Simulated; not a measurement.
## Geometry relaxation of YbPd2Si2 (part 1 of 2)

System: YbPd2Si2 (I4/mmm, 5 atoms in the cell).
Method: DFT r2SCAN, scalar-relativistic, plane waves, PAW, no spin polarisation.

Figures and captions count atoms from 1; the log counts them from 0 in places.

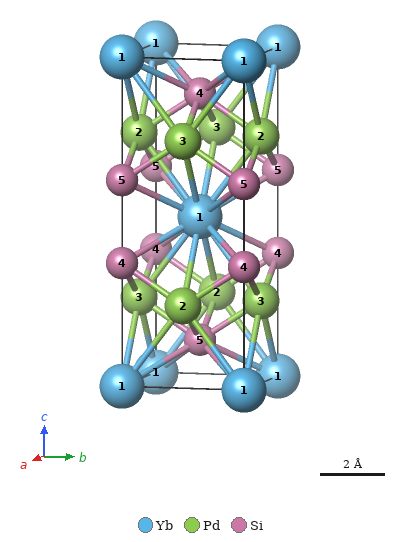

Fig. 1: The starting structure (ball-and-stick view of the cell 2 times as large as that of the calculation, set on its symmetry axes, seen slightly off an axis; atoms are numbered from 1 in the order of the input). An atom can appear more than once, as a periodic image.

Input file:
```yaml
crystal:
  lattice:
    - [-1.9889409701, 1.9889409701, 5.2086622436]
    - [1.9889409701, -1.9889409701, 5.2086622436]
    - [1.9889409701, 1.9889409701, -5.2086622436]
  atoms:
    - { symbol: Yb, position: [0.0, 0.0, 0.0] }
    - { symbol: Pd, position: [0.75, 0.25, 0.5] }
    - { symbol: Pd, position: [0.25, 0.75, 0.5] }
    - { symbol: Si, position: [0.374, 0.374, 0.0] }
    - { symbol: Si, position: [0.626, 0.626, 0.0] }
basis:
  ecutwfc: 500
  ecutrho_ratio: 4
kpoints:
  mp_grid: { grid: [10, 10, 10] }
hamiltonian:
  xc: r2scan
scf:
  occupations: { method: gaussian, width: 0.05 }
output:
  forces: true
  stress: true
  eigenvalues: true
relax:
  f_tol: 0.02
  max_steps: 40
  cell: { stress_tol: 0.2, fix: [volume] }
```

Hardware: 8 threads of Arm Neoverse V2, 24 GiB of memory available, shared host.

Run as:
```bash
dft run input.yaml --threads 8 --pin off --max-ram 15360MiB --backend cpu --events-out ev --progress --plain --runs-dir out
```

What the program printed:
```
basis.fft_grid_basis auto: the FFT boxes are laid along the combinations [[1, 0, 1], [0, 1, 1], [0, 0, 1]] of the cell's own vectors, 3.978, 3.978 and 5.920 Å long. The dense box has 30×30×45 points. Along the cell's own vectors, as sized, it would have 45×45×45, 2.25 times as many. Of the 16 symmetry operations that the crystal satisfies within crystal.symmetry.tolerance (time reversal apart; of a slab, those that keep its plane) the dense box along the cell's own vectors carries 16, and the one as laid loses 12 of those. basis.fft_grid_basis: typed keeps the cell's own vectors: state it where this run's energies or levels are differenced outside the engine with another run's, or held beside a run that keeps those vectors.
Engine: dft, aarch64-unknown-linux-gnu
Pseudopotentials: kind: paw
Pseudopotential: Yb, paw, valence charge 24, recommended cutoff 500 eV (meta_gga), Yb.paw
Pseudopotential: Pd, paw, valence charge 18, recommended cutoff 500 eV (meta_gga), Pd.paw
Pseudopotential: Si, paw, valence charge 4, recommended cutoff 500 eV (meta_gga), Si.paw
Functional definition: r2SCAN
  parameter k0 = 0.174
  parameter k1 = 0.065
  parameter a1 = 4.9479
  exchange = r2scan_x(k0 = k0, k1 = k1, a1 = a1)
  correlation = r2scan_c
Crystal: 5 atoms, lattice volume = 82.419 Å³
Basis set: ecut = 500 eV, 2083 PW (Γ), FFT grids on a1+a3, a2+a3, a3, exchange–correlation on 120×120×180 points (64 copies of the dense FFT grid, shifted against one another)
Bands: 41, of which v1, the nominal top of the filled ones, is band 34 counted from 1 (33 counted from 0)
Symmetry: 16 space group operations
Space group: I4/mmm (ITA 139), of the structure as read, at distance tolerance 4.4e-5 Å
k-points: 102 of 1000
Non-local potential: Yb, projectors of the file, l = 0: 3, l = 1: 2, l = 2: 2, l = 3: 3
Non-local potential: Pd, projectors of the file, l = 0: 2, l = 1: 2, l = 2: 2, l = 3: 1
Non-local potential: Si, projectors of the file, l = 0: 2, l = 1: 2, l = 2: 2
PAW form: soft (Blöchl's): semilocal exchange-correlation on the pseudo side does not see the compensation charge
PAW frozen core: Yb, regenerated for the run's functional (the file was generated under x = pbe(κ = 0.804, μ = 0.2195149727645171), c = pbe(β = 0.06672455060314922))
PAW frozen core: Pd, regenerated for the run's functional (the file was generated under x = pbe(κ = 0.804, μ = 0.2195149727645171), c = pbe(β = 0.06672455060314922))
PAW frozen core: Si, regenerated for the run's functional (the file was generated under x = pbe(κ = 0.804, μ = 0.2195149727645171), c = pbe(β = 0.06672455060314922))
PAW one-centre angular grid: Yb, 2702 points (default); XC on 160 Gauss nodes
PAW one-centre angular grid: Pd, 590 points (default); XC on 160 Gauss nodes
PAW one-centre angular grid: Si, 302 points (default); XC on 160 Gauss nodes
Initial density: superposition of atomic densities (neutral atoms: chi_scale 0, normalization atom), corrected by the library's trained network
Initial wavefunctions: pseudopotential atomic-orbital guess
Functional: x = r2scan, c = r2scan; τ floored in thin density (d = 2e-4 eV/Å³)
SCF iter   1: F=—  HF=-29059.549740 eV  |F-HF|=—  |Δ(HF+E_count)|=         —  Δρ=3.53e-2  dr2=9.40e-1  dr2_τ=4.44e-2  ethr=1.77e-3  ⟨swp⟩=6.5  Hψ=17801  notcnv=0  defer=5
preconditioner: auto → Kerker (q_TF=auto, 2.642 Å⁻¹)  [metal: Δε(μ)=0.014 eV  Ē_g=9.772 eV  σ=0.050 eV  W_gap=0.16  n_scr=32 (ndim 8)  ℏωp=28.9 eV  f_vac=0.000  D(μ)=2.86/eV (n_scr^D=24)]
SCF iter   2: F=—  HF=-29063.218451 eV  |F-HF|=—  |Δ(HF+E_count)|=    3.67e0  Δρ=3.48e-1  dr2=1.01e2  dr2_τ=1.64e-1  ethr=1.38e-3  ⟨swp⟩=5.0  Hψ=9641  notcnv=0  defer=366  recentre
SCF iter   3: F=—  HF=-29059.558770 eV  |F-HF|=—  |Δ(HF+E_count)|=    3.66e0  Δρ=2.85e-2  dr2=6.14e-1  dr2_τ=6.74e-3  ethr=1.38e-3  ⟨swp⟩=3.8  Hψ=10868  notcnv=0  defer=130
SCF iter   4: F=—  HF=-29059.498361 eV  |F-HF|=—  |Δ(HF+E_count)|=   6.04e-2  Δρ=1.53e-2  dr2=1.76e-1  dr2_τ=7.56e-4  ethr=9.04e-4  ⟨swp⟩=2.0  Hψ=5434  notcnv=0  defer=158
SCF iter   5: F=—  HF=-29059.481581 eV  |F-HF|=—  |Δ(HF+E_count)|=   1.68e-2  Δρ=2.99e-3  dr2=4.19e-3  dr2_τ=4.62e-4  ethr=2.58e-4  ⟨swp⟩=2.5  Hψ=4729  notcnv=0  defer=188
SCF iter   6: F=—  HF=-29059.488887 eV  |F-HF|=—  |Δ(HF+E_count)|=   7.31e-3  Δρ=1.41e-2  dr2=1.65e-1  dr2_τ=3.32e-4  ethr=6.16e-6  ⟨swp⟩=2.0  Hψ=7364  notcnv=0  defer=188
SCF iter   7: F=—  HF=-29059.489233 eV  |F-HF|=—  |Δ(HF+E_count)|=   3.46e-4  Δρ=1.33e-2  dr2=1.51e-1  dr2_τ=1.92e-4  ethr=6.16e-6  ⟨swp⟩=1.1  Hψ=4623  notcnv=0  defer=182
SCF iter   8: F=—  HF=-29059.484386 eV  |F-HF|=—  |Δ(HF+E_count)|=   4.85e-3  Δρ=5.74e-3  dr2=2.84e-2  dr2_τ=2.76e-5  ethr=6.16e-6  ⟨swp⟩=2.0  Hψ=4717  notcnv=0  defer=182
SCF iter   9: F=—  HF=-29059.483133 eV  |F-HF|=—  |Δ(HF+E_count)|=   1.25e-3  Δρ=1.74e-3  dr2=2.86e-3  dr2_τ=5.23e-6  ethr=6.16e-6  ⟨swp⟩=1.1  Hψ=4017  notcnv=0  defer=182
SCF iter  10: F=—  HF=-29059.483071 eV  |F-HF|=—  |Δ(HF+E_count)|=   6.25e-5  Δρ=1.25e-3  dr2=1.39e-3  dr2_τ=4.52e-6  ethr=4.21e-6  ⟨swp⟩=1.0  Hψ=4185  notcnv=0  defer=180
SCF iter  11: F=—  HF=-29059.483017 eV  |F-HF|=—  |Δ(HF+E_count)|=   5.36e-5  Δρ=1.00e-3  dr2=8.28e-4  dr2_τ=2.23e-6  ethr=2.05e-6  ⟨swp⟩=2.0  Hψ=4742  notcnv=0  defer=180
SCF iter  12: F=—  HF=-29059.482978 eV  |F-HF|=—  |Δ(HF+E_count)|=   3.93e-5  Δρ=3.64e-4  dr2=1.08e-4  dr2_τ=1.01e-6  ethr=1.22e-6  ⟨swp⟩=1.0  Hψ=4002  notcnv=0  defer=180
SCF iter  13: F=—  HF=-29059.482974 eV  |F-HF|=—  |Δ(HF+E_count)|=   4.29e-6  Δρ=3.78e-5  dr2=1.14e-6  dr2_τ=6.71e-8  ethr=1.58e-7  ⟨swp⟩=1.0  Hψ=4004  notcnv=0  defer=180
SCF iter  14: F=—  HF=-29059.482974 eV  |F-HF|=—  |Δ(HF+E_count)|=   5.47e-7  Δρ=3.26e-5  dr2=8.10e-7  dr2_τ=2.19e-9  ethr=1.68e-9  ⟨swp⟩=2.0  Hψ=7469  notcnv=0  defer=180
SCF iter  15: F=—  HF=-29059.482974 eV  |F-HF|=—  |Δ(HF+E_count)|=   1.01e-8  Δρ=1.54e-5  dr2=2.17e-7  dr2_τ=7.09e-10  ethr=1.19e-9  ⟨swp⟩=1.0  Hψ=4003  notcnv=0  defer=180
SCF iter  16: F=-29059.482974 eV  HF=-29059.482974 eV  |F-HF|=1.12e-7  |Δ(HF+E_count)|=   1.74e-9  Δρ=9.52e-6  dr2=8.64e-8  dr2_τ=3.43e-10  ethr=1.47e-10  ⟨swp⟩=9.9  Hψ=18886  notcnv=0
SCF 1 converged in 16 iterations: F = -29059.482974 eV  dr2 = 8.64e-8
  greatest PAW one-centre occupation: 1.003 electrons in one spin orbital (limit 2), on the Pd atom at site 2 (counted from 0), in its partial waves of l = 0
relax step   1: F+E_penalty+E_count = -29059.48297400 eV  Δ(F+E_penalty+E_count) = +0.000e0 eV  max|allowed force component| = 1.810e0 eV/Å  Δτ_max = 0.0000 Å  P = +7.484 GPa  Ω = 82.419 Å³  fix = [volume]  reactions: volume +7.484 GPa  (16 SCF iters, dr2 threshold 1.00e-7 eV, accepted)
Basis set: ecut = 500 eV, 2131 PW (Γ), FFT grids on a1+a3, a2+a3, a3, exchange–correlation on 120×120×180 points (64 copies of the dense FFT grid, shifted against one another)
Initial density: handed on by an earlier stage of this run
Initial wavefunctions: those handed on with the density
iter 1 solved again at ethr=1.73e-4 eV; its pass at ethr=3.10e-3 eV (dr2=1.18e-1 eV) is discarded
SCF iter   1: F=—  HF=-29059.613507 eV  |F-HF|=—  |Δ(HF+E_count)|=         —  Δρ=9.10e-3  dr2=1.18e-1  dr2_τ=2.28e-1  ethr=1.73e-4  ⟨swp⟩=2.1  Hψ=26023  notcnv=0
preconditioner: auto → Kerker (q_TF=auto, 2.642 Å⁻¹)  [metal: Δε(μ)=0.024 eV  Ē_g=9.506 eV  σ=0.050 eV  W_gap=0.26  n_scr=32 (ndim 8)  ℏωp=28.9 eV  f_vac=0.000  D(μ)=3.75/eV (n_scr^D=32)]
SCF iter   2: F=—  HF=-29059.898244 eV  |F-HF|=—  |Δ(HF+E_count)|=   2.85e-1  Δρ=2.44e-2  dr2=5.32e-1  dr2_τ=1.19e-3  ethr=1.73e-4  ⟨swp⟩=3.9  Hψ=9029  notcnv=0  defer=1  recentre
SCF iter   3: F=—  HF=-29059.864271 eV  |F-HF|=—  |Δ(HF+E_count)|=   3.40e-2  Δρ=1.43e-2  dr2=1.83e-1  dr2_τ=8.27e-4  ethr=1.73e-4  ⟨swp⟩=3.0  Hψ=6780  notcnv=0  defer=182
SCF iter   4: F=—  HF=-29059.855861 eV  |F-HF|=—  |Δ(HF+E_count)|=   8.41e-3  Δρ=5.19e-3  dr2=5.34e-2  dr2_τ=2.47e-4  ethr=1.73e-4  ⟨swp⟩=2.5  Hψ=4403  notcnv=0  defer=182
SCF iter   5: F=—  HF=-29059.849506 eV  |F-HF|=—  |Δ(HF+E_count)|=   6.36e-3  Δρ=3.88e-3  dr2=2.36e-2  dr2_τ=1.98e-4  ethr=7.85e-5  ⟨swp⟩=1.5  Hψ=4443  notcnv=0  defer=182
SCF iter   6: F=—  HF=-29059.844305 eV  |F-HF|=—  |Δ(HF+E_count)|=   5.20e-3  Δρ=3.13e-3  dr2=8.87e-3  dr2_τ=7.96e-5  ethr=3.47e-5  ⟨swp⟩=2.1  Hψ=7140  notcnv=0  defer=182
SCF iter   7: F=—  HF=-29059.843762 eV  |F-HF|=—  |Δ(HF+E_count)|=   5.44e-4  Δρ=4.57e-4  dr2=2.07e-4  dr2_τ=3.74e-6  ethr=1.30e-5  ⟨swp⟩=1.5  Hψ=4828  notcnv=0  defer=182
SCF iter   8: F=—  HF=-29059.843762 eV  |F-HF|=—  |Δ(HF+E_count)|=   8.44e-8  Δρ=2.76e-4  dr2=6.29e-5  dr2_τ=5.19e-7  ethr=3.04e-7  ⟨swp⟩=2.1  Hψ=7322  notcnv=0  defer=180
SCF iter   9: F=—  HF=-29059.843761 eV  |F-HF|=—  |Δ(HF+E_count)|=   2.32e-7  Δρ=3.42e-4  dr2=9.55e-5  dr2_τ=2.36e-7  ethr=9.26e-8  ⟨swp⟩=2.0  Hψ=6282  notcnv=0  defer=180
SCF iter  10: F=—  HF=-29059.843762 eV  |F-HF|=—  |Δ(HF+E_count)|=   4.42e-7  Δρ=3.07e-4  dr2=7.82e-5  dr2_τ=2.13e-7  ethr=9.26e-8  ⟨swp⟩=1.0  Hψ=4001  notcnv=0  defer=180
SCF iter  11: F=—  HF=-29059.843759 eV  |F-HF|=—  |Δ(HF+E_count)|=   2.82e-6  Δρ=1.41e-4  dr2=1.82e-5  dr2_τ=6.33e-8  ethr=9.26e-8  ⟨swp⟩=1.0  Hψ=4003  notcnv=0  defer=180
SCF iter  12: F=—  HF=-29059.843758 eV  |F-HF|=—  |Δ(HF+E_count)|=   6.42e-7  Δρ=6.15e-5  dr2=3.68e-6  dr2_τ=4.97e-9  ethr=2.68e-8  ⟨swp⟩=1.3  Hψ=4040  notcnv=0  defer=180
SCF iter  13: F=-29059.843758 eV  HF=-29059.843758 eV  |F-HF|=1.99e-8  |Δ(HF+E_count)|=   1.93e-7  Δρ=1.11e-5  dr2=6.49e-8  dr2_τ=1.20e-9  ethr=7.35e-10  ⟨swp⟩=10.1  Hψ=23420  notcnv=0
SCF 2 converged in 13 iterations: F = -29059.843758 eV  dr2 = 6.49e-8
relax step   2: F+E_penalty+E_count = -29059.84375825 eV  Δ(F+E_penalty+E_count) = -3.608e-1 eV  max|allowed force component| = 6.645e-1 eV/Å  Δτ_max = 0.0690 Å  P = +4.332 GPa  Ω = 82.419 Å³  energy of the carried Pulay correction = +2.520e-15 eV  fix = [volume]  reactions: volume +4.332 GPa  (13 SCF iters, dr2 threshold 5.00e-7 eV, accepted)
Basis set: ecut = 500 eV, 2113 PW (Γ), FFT grids on a1+a3, a2+a3, a3, exchange–correlation on 120×120×180 points (64 copies of the dense FFT grid, shifted against one another)
iter 1 solved again at ethr=4.03e-5 eV; its pass at ethr=3.10e-3 eV (dr2=2.74e-2 eV) is discarded
SCF iter   1: F=—  HF=-29059.847772 eV  |F-HF|=—  |Δ(HF+E_count)|=         —  Δρ=4.51e-3  dr2=2.96e-2  dr2_τ=1.59e-2  ethr=4.03e-5  ⟨swp⟩=2.4  Hψ=23800  notcnv=0
preconditioner: auto → Kerker (q_TF=auto, 2.642 Å⁻¹)  [metal: Δε(μ)=0.025 eV  Ē_g=9.491 eV  σ=0.050 eV  W_gap=0.27  n_scr=32 (ndim 8)  ℏωp=28.9 eV  f_vac=0.000  D(μ)=3.29/eV (n_scr^D=32)]
SCF iter   2: F=—  HF=-29059.874175 eV  |F-HF|=—  |Δ(HF+E_count)|=   2.64e-2  Δρ=1.42e-2  dr2=1.78e-1  dr2_τ=3.54e-4  ethr=4.03e-5  ⟨swp⟩=3.1  Hψ=7814  notcnv=0  recentre
SCF iter   3: F=—  HF=-29059.865590 eV  |F-HF|=—  |Δ(HF+E_count)|=   8.59e-3  Δρ=6.74e-3  dr2=4.37e-2  dr2_τ=1.72e-4  ethr=4.03e-5  ⟨swp⟩=3.0  Hψ=6402  notcnv=0  defer=14
SCF iter   4: F=—  HF=-29059.863221 eV  |F-HF|=—  |Δ(HF+E_count)|=   2.37e-3  Δρ=2.61e-3  dr2=1.36e-2  dr2_τ=3.78e-5  ethr=4.03e-5  ⟨swp⟩=1.6  Hψ=4776  notcnv=0  defer=14
SCF iter   5: F=—  HF=-29059.862020 eV  |F-HF|=—  |Δ(HF+E_count)|=   1.20e-3  Δρ=5.74e-3  dr2=2.91e-2  dr2_τ=8.00e-5  ethr=1.99e-5  ⟨swp⟩=2.4  Hψ=5156  notcnv=0  defer=14  recentre
SCF iter   6: F=—  HF=-29059.861203 eV  |F-HF|=—  |Δ(HF+E_count)|=   8.17e-4  Δρ=1.88e-3  dr2=6.91e-3  dr2_τ=2.15e-5  ethr=1.99e-5  ⟨swp⟩=2.0  Hψ=5057  notcnv=0  defer=14
SCF iter   7: F=—  HF=-29059.860151 eV  |F-HF|=—  |Δ(HF+E_count)|=   1.05e-3  Δρ=4.11e-3  dr2=1.38e-2  dr2_τ=4.11e-5  ethr=1.02e-5  ⟨swp⟩=2.5  Hψ=6962  notcnv=0  defer=14  recentre
SCF iter   8: F=—  HF=-29059.859581 eV  |F-HF|=—  |Δ(HF+E_count)|=   5.70e-4  Δρ=1.15e-3  dr2=1.75e-3  dr2_τ=4.17e-6  ethr=1.02e-5  ⟨swp⟩=2.0  Hψ=5908  notcnv=0  defer=12
SCF iter   9: F=—  HF=-29059.859340 eV  |F-HF|=—  |Δ(HF+E_count)|=   2.41e-4  Δρ=3.68e-4  dr2=1.85e-4  dr2_τ=3.99e-7  ethr=2.58e-6  ⟨swp⟩=2.0  Hψ=5640  notcnv=0  defer=13
SCF iter  10: F=—  HF=-29059.859329 eV  |F-HF|=—  |Δ(HF+E_count)|=   1.13e-5  Δρ=9.58e-5  dr2=1.20e-5  dr2_τ=9.78e-8  ethr=2.72e-7  ⟨swp⟩=2.1  Hψ=6019  notcnv=0  defer=17
SCF iter  11: F=—  HF=-29059.859329 eV  |F-HF|=—  |Δ(HF+E_count)|=   3.85e-7  Δρ=5.45e-5  dr2=3.82e-6  dr2_τ=4.34e-8  ethr=1.77e-8  ⟨swp⟩=2.0  Hψ=6189  notcnv=0  defer=17
SCF iter  12: F=—  HF=-29059.859329 eV  |F-HF|=—  |Δ(HF+E_count)|=   1.63e-8  Δρ=3.38e-5  dr2=1.10e-6  dr2_τ=8.57e-9  ethr=5.62e-9  ⟨swp⟩=2.4  Hψ=6559  notcnv=0  defer=17
SCF iter  13: F=-29059.859329 eV  HF=-29059.859329 eV  |F-HF|=1.42e-7  |Δ(HF+E_count)|=   6.92e-8  Δρ=1.04e-5  dr2=8.47e-8  dr2_τ=1.34e-9  ethr=7.35e-10  ⟨swp⟩=10.6  Hψ=23301  notcnv=0
SCF 3 converged in 13 iterations: F = -29059.859329 eV  dr2 = 8.47e-8
relax step   3: F+E_penalty+E_count = -29059.85932908 eV  Δ(F+E_penalty+E_count) = -1.557e-2 eV  max|allowed force component| = 3.581e-1 eV/Å  Δτ_max = 0.0412 Å  P = +3.659 GPa  Ω = 82.419 Å³  energy of the carried Pulay correction = +1.691e-17 eV  fix = [volume]  reactions: volume +3.659 GPa  (13 SCF iters, dr2 threshold 5.00e-7 eV, accepted)
iter 1 solved again at ethr=2.70e-6 eV; its pass at ethr=3.10e-3 eV (dr2=1.84e-3 eV) is discarded
SCF iter   1: F=—  HF=-29059.848745 eV  |F-HF|=—  |Δ(HF+E_count)|=         —  Δρ=1.66e-3  dr2=2.28e-3  dr2_τ=1.52e-2  ethr=2.70e-6  ⟨swp⟩=2.4  Hψ=24233  notcnv=0
preconditioner: auto → Kerker (q_TF=auto, 2.642 Å⁻¹)  [metal: Δε(μ)=0.014 eV  Ē_g=9.514 eV  σ=0.050 eV  W_gap=0.15  n_scr=32 (ndim 8)  ℏωp=28.9 eV  f_vac=0.000  D(μ)=3.20/eV (n_scr^D=32)]
SCF iter   2: F=—  HF=-29059.868571 eV  |F-HF|=—  |Δ(HF+E_count)|=   1.98e-2  Δρ=5.15e-3  dr2=2.20e-2  dr2_τ=9.18e-5  ethr=2.70e-6  ⟨swp⟩=2.1  Hψ=8163  notcnv=0  recentre
SCF iter   3: F=—  HF=-29059.867604 eV  |F-HF|=—  |Δ(HF+E_count)|=   9.67e-4  Δρ=2.18e-3  dr2=3.98e-3  dr2_τ=2.42e-5  ethr=2.70e-6  ⟨swp⟩=2.0  Hψ=6825  notcnv=0
SCF iter   4: F=—  HF=-29059.867444 eV  |F-HF|=—  |Δ(HF+E_count)|=   1.61e-4  Δρ=1.24e-3  dr2=1.33e-3  dr2_τ=2.19e-5  ethr=2.70e-6  ⟨swp⟩=1.0  Hψ=4182  notcnv=0
SCF iter   5: F=—  HF=-29059.867329 eV  |F-HF|=—  |Δ(HF+E_count)|=   1.14e-4  Δρ=1.08e-3  dr2=1.06e-3  dr2_τ=1.92e-5  ethr=1.95e-6  ⟨swp⟩=1.0  Hψ=4182  notcnv=0
SCF iter   6: F=—  HF=-29059.867215 eV  |F-HF|=—  |Δ(HF+E_count)|=   1.14e-4  Δρ=5.71e-4  dr2=3.14e-4  dr2_τ=3.35e-6  ethr=1.56e-6  ⟨swp⟩=1.0  Hψ=4182  notcnv=0
SCF iter   7: F=—  HF=-29059.867155 eV  |F-HF|=—  |Δ(HF+E_count)|=   6.09e-5  Δρ=2.41e-4  dr2=4.12e-5  dr2_τ=1.04e-6  ethr=4.62e-7  ⟨swp⟩=2.0  Hψ=6524  notcnv=0
SCF iter   8: F=—  HF=-29059.867155 eV  |F-HF|=—  |Δ(HF+E_count)|=   3.29e-7  Δρ=1.61e-4  dr2=1.57e-5  dr2_τ=3.00e-7  ethr=6.05e-8  ⟨swp⟩=1.7  Hψ=4528  notcnv=0
SCF iter   9: F=—  HF=-29059.867156 eV  |F-HF|=—  |Δ(HF+E_count)|=   1.59e-6  Δρ=5.84e-5  dr2=2.38e-6  dr2_τ=7.77e-8  ethr=2.32e-8  ⟨swp⟩=2.4  Hψ=7256  notcnv=0
SCF iter  10: F=—  HF=-29059.867156 eV  |F-HF|=—  |Δ(HF+E_count)|=   1.25e-7  Δρ=1.67e-4  dr2=2.47e-5  dr2_τ=2.19e-7  ethr=3.50e-9  ⟨swp⟩=2.6  Hψ=8252  notcnv=0  recentre
SCF iter  11: F=—  HF=-29059.867155 eV  |F-HF|=—  |Δ(HF+E_count)|=   1.19e-6  Δρ=3.75e-5  dr2=1.22e-6  dr2_τ=2.44e-9  ethr=3.50e-9  ⟨swp⟩=2.2  Hψ=6119  notcnv=0
SCF iter  12: F=-29059.867155 eV  HF=-29059.867155 eV  |F-HF|=5.79e-8  |Δ(HF+E_count)|=   5.28e-8  Δρ=1.17e-5  dr2=1.07e-7  dr2_τ=7.44e-10  ethr=7.35e-10  ⟨swp⟩=5.0  Hψ=20788  notcnv=0
SCF 4 converged in 12 iterations: F = -29059.867155 eV  dr2 = 1.07e-7
relax step   4: F+E_penalty+E_count = -29059.86715500 eV  Δ(F+E_penalty+E_count) = -7.826e-3 eV  max|allowed force component| = 7.608e-2 eV/Å  Δτ_max = 0.0012 Å  P = +3.493 GPa  Ω = 82.419 Å³  energy of the carried Pulay correction = +2.334e-15 eV  fix = [volume]  reactions: volume +3.493 GPa  (12 SCF iters, dr2 threshold 5.00e-7 eV, accepted)
iter 1 solved again at ethr=1.15e-6 eV; its pass at ethr=3.10e-3 eV (dr2=7.79e-4 eV) is discarded
```

Time and hardware: the r2SCAN fixed-volume relaxation behind this (5 atoms in its input) needed 45 s on 8 threads of Arm Neoverse V2. The machine was shared with other jobs. The program was a development build.
